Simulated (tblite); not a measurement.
## Run report: C₅H₁₂B₂OSi, geometry relaxation (part 1 of 2)

C₅H₁₂B₂OSi, computed with GFN2-xTB geometry optimisation, gas phase (tblite 0.8.0).

It belongs to a series of runs on one base structure; here: H on Si replaced by BMe2.

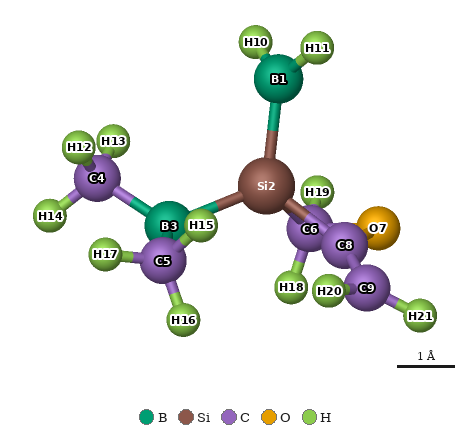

**Figure 1.** The starting structure (ball-and-stick view, seen at a tilt; atoms are numbered from 1 in the order of the input).

The input:
```
{"job": {"kind": "relax", "xc": "GFN2-xTB", "basis": "xTB"}, "charge": 0, "multiplicity": 1}
B      0.064700     2.111000    -1.217300
Si    -0.409500     0.646000    -0.084500
B      1.053000    -0.411500     0.614000
C      2.343000     0.404200     1.094200
C      1.356900    -1.780400    -0.117100
C     -1.788000     1.023700     1.102600
O     -2.652700     0.700700     0.007600
C     -1.866000    -0.343000    -0.514200
C     -2.179300    -1.512500    -1.075100
H      0.390500     3.127400    -0.693000
H     -0.144400     2.160500    -2.372900
H      3.080500     0.266300     0.277800
H      2.069800     1.458000     1.269600
H      2.794600    -0.040400     2.004800
H      1.143400    -1.594300    -1.198800
H      0.694400    -2.606500     0.228000
H      2.429600    -2.050200    -0.046000
H     -1.881800     0.255000     1.892200
H     -1.939100     2.074900     1.384000
H     -1.351900    -2.122500    -1.391200
H     -3.216400    -1.749300    -1.165200
```

The first line tells a small driver script what to run in tblite; the rest is the geometry in Å.

Run as:
```bash
OMP_NUM_THREADS=1 python <driver script> task.json out
```

Output:
```
step      E/eV     max force
  0    -678.10426    3.341
  1    -678.39203    2.551
  2    -678.61987    1.103
  3    -678.72009    0.903
  4    -678.80486    0.653
  5    -678.87319    0.735
  6    -678.93788    0.662
  7    -678.99163    0.563
  8    -679.04459    0.479
  9    -679.08829    0.468
 10    -679.12017    0.411
 11    -679.14539    0.437
 12    -679.16837    0.432
 13    -679.19307    0.380
 14    -679.21653    0.317
 15    -679.23353    0.256
 16    -679.24610    0.302
 17    -679.25847    0.329
 18    -679.27148    0.296
 19    -679.28374    0.311
 20    -679.29354    0.235
 21    -679.30075    0.244
 22    -679.30663    0.175
 23    -679.31189    0.221
 24    -679.31684    0.220
 25    -679.32162    0.235
 26    -679.32591    0.193
 27    -679.33011    0.186
 28    -679.33552    0.262
 29    -679.34240    0.261
 30    -679.34913    0.267
 31    -679.35365    0.166
 32    -679.35572    0.176
 33    -679.35823    0.148
 34    -679.36074    0.128
 35    -679.36363    0.145
 36    -679.36614    0.135
 37    -679.36847    0.122
 38    -679.37089    0.110
 39    -679.37352    0.108
 40    -679.37570    0.088
 41    -679.37721    0.087
 42    -679.37853    0.094
 43    -679.38021    0.114
 44    -679.38245    0.122
 45    -679.38462    0.114
 46    -679.38621    0.093
 47    -679.38740    0.088
 48    -679.38871    0.078
 49    -679.39029    0.073
 50    -679.39175    0.095
 51    -679.39324    0.114
 52    -679.39507    0.098
 53    -679.39698    0.098
 54    -679.39834    0.084
 55    -679.39926    0.089
 56    -679.40025    0.082
 57    -679.40183    0.085
 58    -679.40366    0.104
 59    -679.40545    0.105
 60    -679.40728    0.089
 61    -679.40952    0.107
 62    -679.41208    0.118
 63    -679.41408    0.091
 64    -679.41514    0.063
 65    -679.41569    0.048
 66    -679.41603    0.049
 67    -679.41633    0.040
 68    -679.41662    0.035
 69    -679.41689    0.030
 70    -679.41712    0.035
 71    -679.41732    0.036
 72    -679.41753    0.034
 73    -679.41777    0.038
 74    -679.41801    0.044
 75    -679.41823    0.033
 76    -679.41840    0.032
 77    -679.41855    0.026
 78    -679.41872    0.032
 79    -679.41886    0.025
 80    -679.41896    0.020
 81    -679.41904    0.021
 82    -679.41916    0.036
 83    -679.41931    0.045
 84    -679.41947    0.036
 85    -679.41959    0.018
 86    -679.41968    0.017
 87    -679.41976    0.023
 88    -679.41985    0.026
 89    -679.41995    0.025
 90    -679.42005    0.034
 91    -679.42016    0.033
 92    -679.42028    0.026
 93    -679.42040    0.027
 94    -679.42053    0.026
 95    -679.42067    0.031
 96    -679.42083    0.031
 97    -679.42100    0.030
 98    -679.42115    0.026
 99    -679.42128    0.028
100    -679.42143    0.029
101    -679.42160    0.034
102    -679.42175    0.025
103    -679.42189    0.021
104    -679.42200    0.025
105    -679.42212    0.025
106    -679.42224    0.024
107    -679.42234    0.022
108    -679.42242    0.015
109    -679.42248    0.014
110    -679.42251    0.012
111    -679.42254    0.010
112    -679.42256    0.011
113    -679.42258    0.009
```

Trajectory as extended XYZ (Å, eV, eV/Å), 10 of the 114 frames kept, from step=0 to step=113:
```
21
Properties=species:S:1:pos:R:3:forces:R:3 step=0 energy=-678.10426
B     0.0647    2.1110   -1.2173   -0.3010   1.0500  -0.2140
Si   -0.4095    0.6460   -0.0845    3.3280  -0.1650   0.2400
B     1.0530   -0.4115    0.6140    1.3430   0.2040  -0.7170
C     2.3430    0.4042    1.0942   -0.4580  -0.5750   0.2930
C     1.3569   -1.7804   -0.1171   -0.0170  -0.1300  -0.1090
C    -1.7880    1.0237    1.1026   -0.7970   0.9220   0.4940
O    -2.6527    0.7007    0.0076   -1.3690  -1.1920   0.3400
C    -1.8660   -0.3430   -0.5142   -1.0500  -0.8900  -1.3900
C    -2.1793   -1.5125   -1.0751   -0.1260   1.4680   0.6710
H     0.3905    3.1274   -0.6930    0.0750  -0.3260  -0.2560
H    -0.1444    2.1605   -2.3729    0.2230  -0.1020   0.1200
H     3.0805    0.2663    0.2778   -0.2780   0.5170   0.6090
H     2.0698    1.4580    1.2696    0.7290  -0.4910  -0.0270
H     2.7946   -0.0404    2.0048   -0.1460   0.4750  -0.5090
H     1.1434   -1.5943   -1.1988    0.0790  -0.3950   0.7970
H     0.6944   -2.6065    0.2280    0.6800   0.4590  -0.4330
H     2.4296   -2.0502   -0.0460   -0.7580  -0.2860   0.0380
H    -1.8818    0.2550    1.8922   -0.2870   0.8410   0.0210
H    -1.9391    2.0749    1.3840   -0.2570  -0.5800   0.4030
H    -1.3519   -2.1225   -1.3912   -0.4540  -0.1640  -0.1000
H    -3.2164   -1.7493   -1.1652   -0.1590  -0.6390  -0.2700
21
Properties=species:S:1:pos:R:3:forces:R:3 step=13 energy=-679.19307
B     0.0180    2.2122   -1.2153    0.0260   0.0180  -0.0320
Si   -0.3685    0.6465   -0.0838    0.0480   0.0860   0.0580
B     1.2552   -0.3785    0.4426   -0.2700   0.2610  -0.0590
C     2.4435    0.4028    1.1179    0.0960  -0.0310   0.0520
C     1.4409   -1.8251   -0.1394    0.0420  -0.1390  -0.1410
C    -1.9065    1.0659    1.0990    0.1030   0.1260   0.0960
O    -2.8214    0.4803    0.1743    0.0980  -0.2870   0.0930
C    -1.9571   -0.3309   -0.5457   -0.0320  -0.0200  -0.0520
C    -2.2881   -1.4714   -1.1329    0.0050  -0.1080   0.0260
H     0.4212    3.2285   -0.7753   -0.1020  -0.2010   0.0330
H    -0.0850    2.1801   -2.3838   -0.0050  -0.0520   0.0800
H     3.2799    0.4226    0.4239    0.1170   0.0440  -0.1730
H     2.2291    1.4307    1.3924   -0.1100   0.0940  -0.0470
H     2.8577   -0.0602    2.0074   -0.0720  -0.2740   0.1350
H     1.2300   -1.7982   -1.2082   -0.0930   0.0370  -0.0810
H     0.7371   -2.5540    0.2582   -0.1530   0.1230   0.0910
H     2.4209   -2.2760   -0.0451    0.2870   0.0550   0.1950
H    -1.9066    0.4787    2.0309   -0.0430   0.2040  -0.1070
H    -2.2034    2.0968    1.3201    0.0900  -0.1440  -0.0420
H    -1.5146   -2.0573   -1.6046   -0.1640   0.0830  -0.0910
H    -3.2914   -1.8767   -1.1332    0.1320   0.1230  -0.0350
21
Properties=species:S:1:pos:R:3:forces:R:3 step=25 energy=-679.32162
B    -0.0145    2.1915   -1.2302    0.0090  -0.0090  -0.0290
Si   -0.3892    0.6511   -0.0912   -0.0030   0.0870  -0.1140
B     1.2710   -0.3011    0.3467    0.1370  -0.1440   0.1260
C     2.4670    0.3965    1.0981    0.0180   0.0070   0.0570
C     1.4636   -1.7831   -0.1499    0.0210   0.0070   0.0290
C    -1.8842    1.0672    1.1268    0.0190  -0.0480  -0.0440
O    -2.7859    0.2673    0.3562   -0.0050  -0.0310   0.1190
C    -1.9376   -0.4044   -0.5020   -0.0260   0.0130   0.0350
C    -2.3091   -1.4647   -1.2037   -0.0170  -0.0110   0.0590
H     0.3609    3.1877   -0.7425   -0.0390   0.0250  -0.0650
H    -0.0635    2.1377   -2.3970    0.0120   0.0380   0.0080
H     3.3555    0.4528    0.4647   -0.0940   0.0060  -0.0310
H     2.2632    1.3998    1.4664    0.0120   0.0030  -0.0180
H     2.7795   -0.2073    1.9506   -0.0150  -0.0050   0.0380
H     1.2848   -1.8840   -1.2198   -0.0510   0.0310   0.0120
H     0.7116   -2.4131    0.3274    0.0050  -0.0380  -0.0490
H     2.4397   -2.2198    0.0583   -0.0150   0.0350   0.0180
H    -1.8419    0.6846    2.1499    0.0710  -0.0350   0.0040
H    -2.2435    2.0966    1.1696   -0.0030   0.0430  -0.0400
H    -1.6271   -1.9860   -1.8462    0.0770   0.0650  -0.0630
H    -3.3092   -1.8523   -1.1329   -0.1120  -0.0390  -0.0510
21
Properties=species:S:1:pos:R:3:forces:R:3 step=38 energy=-679.37089
B    -0.0330    2.1903   -1.3035   -0.0400   0.0340  -0.0150
Si   -0.3955    0.6529   -0.1593    0.0870  -0.0540   0.0390
B     1.2466   -0.3129    0.3919   -0.0570   0.0410   0.0240
C     2.4403    0.3750    1.1519   -0.0040   0.0350   0.0150
C     1.4590   -1.7844   -0.1104   -0.0240  -0.0260  -0.0230
C    -1.8173    1.0510    1.1400    0.0390   0.0720   0.0320
O    -2.7117    0.1049    0.5517    0.0460  -0.0620   0.0160
C    -1.9480   -0.4538   -0.4494    0.0180   0.0580  -0.0860
C    -2.3465   -1.4350   -1.2468   -0.0170  -0.0110  -0.0310
H     0.2618    3.2110   -0.8111   -0.0040   0.0060  -0.0100
H    -0.0329    2.1557   -2.4707    0.0030  -0.0550  -0.0300
H     3.2918    0.4335    0.4722    0.0270   0.0210  -0.0210
H     2.2541    1.3793    1.5196   -0.0390   0.0590   0.0350
H     2.7931   -0.2247    1.9905   -0.0370  -0.0210   0.0070
H     1.2912   -1.8428   -1.1849    0.0100  -0.0580  -0.0330
H     0.7133   -2.4474    0.3265   -0.0260  -0.0240   0.0000
H     2.4400   -2.2033    0.1032    0.0030  -0.0250  -0.0060
H    -1.6516    0.8167    2.1929    0.0020  -0.0880   0.0340
H    -2.2543    2.0506    1.0877   -0.0260   0.0400  -0.0050
H    -1.6857   -1.8122   -2.0060    0.0140   0.0180  -0.0080
H    -3.3235   -1.8875   -1.1864    0.0250   0.0390   0.0660
21
Properties=species:S:1:pos:R:3:forces:R:3 step=50 energy=-679.39175
B    -0.0531    2.1952   -1.3682   -0.0310   0.0010  -0.0110
Si   -0.3629    0.6791   -0.1844    0.0120   0.0420  -0.0020
B     1.2407   -0.3264    0.3902   -0.0280   0.0360   0.0000
C     2.4016    0.3794    1.1896   -0.0110  -0.0300  -0.0230
C     1.4442   -1.8089   -0.1011    0.0190   0.0470   0.0150
C    -1.7509    1.0247    1.1717    0.0910   0.0260  -0.0040
O    -2.5969   -0.0032    0.6498    0.0150   0.0390   0.0470
C    -1.8993   -0.4417   -0.4526   -0.0300   0.0130  -0.0030
C    -2.3380   -1.3756   -1.2818   -0.0390  -0.0190  -0.0090
H     0.1668    3.2532   -0.9184    0.0020   0.0090  -0.0360
H    -0.0253    2.0921   -2.5326    0.0120  -0.0080   0.0130
H     3.2545    0.4781    0.5139    0.0150   0.0270   0.0410
H     2.1777    1.3733    1.5745   -0.0130  -0.0640  -0.0140
H     2.7600   -0.2293    2.0193    0.0010   0.0080  -0.0030
H     1.2997   -1.8790   -1.1797    0.0020  -0.0180   0.0220
H     0.6869   -2.4681    0.3258    0.0020   0.0540  -0.0030
H     2.4184   -2.2324    0.1359   -0.0020  -0.0270  -0.0010
H    -1.5330    0.8398    2.2255   -0.0130  -0.0490   0.0020
H    -2.2580    1.9912    1.0918    0.0030  -0.0130   0.0360
H    -1.7559   -1.6617   -2.1360    0.0400  -0.0450  -0.0270
H    -3.2860   -1.8630   -1.1336   -0.0460  -0.0300  -0.0400
```

Cost: the GFN2-xTB geometry optimisation behind this (21 atoms in its input) took 3.6 s of wall time on one thread of Intel Xeon at 2.5 GHz, with a peak memory of 0.18 GiB. The host was shared with other jobs.
